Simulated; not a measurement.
H$_{2}$SSi$_{2}$

Input file:

```
crystal:
  periodic: [false, false, false]
  atoms:
    - {symbol: S, position_ang: [-0.005030, -0.602350, 0.972353]}
    - {symbol: Si, position_ang: [-0.514586, 0.461979, -0.846080]}
    - {symbol: Si, position_ang: [-1.980679, -0.977469, 0.247826]}
    - {symbol: H, position_ang: [-0.509641, 1.937804, -0.651389]}
    - {symbol: H, position_ang: [0.340625, 0.051927, -1.993450]}
basis:
  gaussian: {orbitals: def2-TZVPD}
hamiltonian: {xc: {name: PBE0}}
output: {forces: true, orbitals: {seedname: orbitals}}
```

Launched as:

```sh
dft run input.yaml --threads 1 --pin off --max-ram 2610MiB --events-out events.jsonl --progress --plain --runs-dir runs
```

Geometry: PBE0-D3(BJ)/pcseg-1.

Theory: isolated molecule in a Gaussian basis; Kohn-Sham density functional theory, functional PBE0.

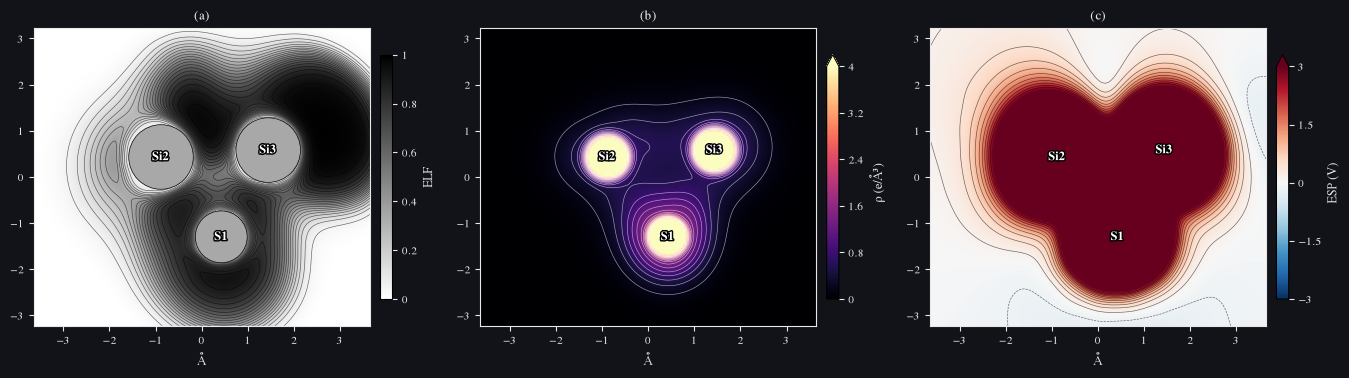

Figure 1. (a) ELF; (b) electron density; (c) electrostatic potential on the plane of atoms S1, Si2 and Si3. Grey discs cover the atomic cores in the ELF map.

> What does the map show?

The section cuts through S and Si sites.
Si–S (2.14 Å): the density is about 0.78 e/Å³ at the midpoint; the ELF peaks at about 0.80 between the atoms (a shared electron pair).
Si–Si (2.33 Å): ρ at the midpoint is about 0.56 e/Å³; the ELF peaks at about 0.85 between the atoms (a covalent bond).
The ELF also peaks beside S1 and Si3, away from the bonds: lone-pair regions.
The potential has no marked negative region in this plane.

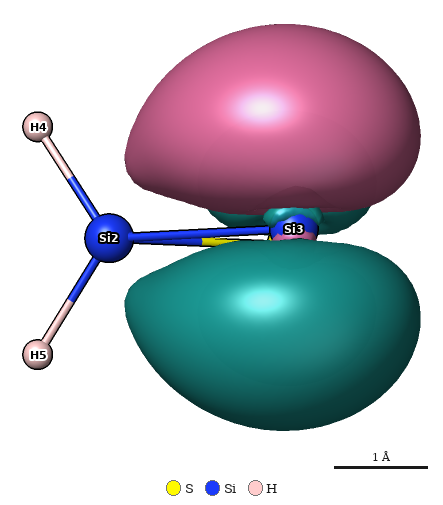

Figure 2. The LUMO at ±0.1 Å⁻³ᐟ² (teal and pink are the two phases), seen at a tilt.

> Describe this orbital and give its energy.

Its weight (Hirshfeld) is mainly on Si3 (about 70 %) and S1 (about 20 %). Its energy is −2.84 eV.

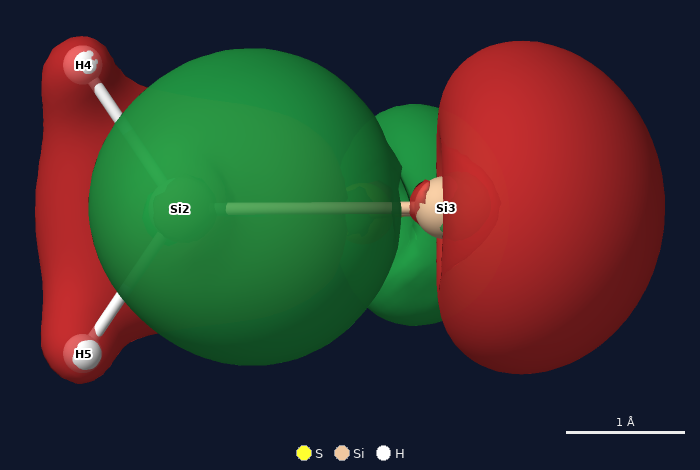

Figure 3. The HOMO at ±0.1 Å⁻³ᐟ² (green and red are the two phases), seen across its widest extent.

> Where does this orbital lie, and at what energy?

Its weight (Hirshfeld) is mainly on Si3 (about 45 %), Si2 (about 35 %) and S1 (about 15 %). Its energy is −6.57 eV.

Time and hardware: the run behind this (5 atoms in its input) took 4.8 s of wall time on one thread of Intel Xeon at 2.6 GHz (Ice Lake). The host was shared with other jobs. The program was a development build.
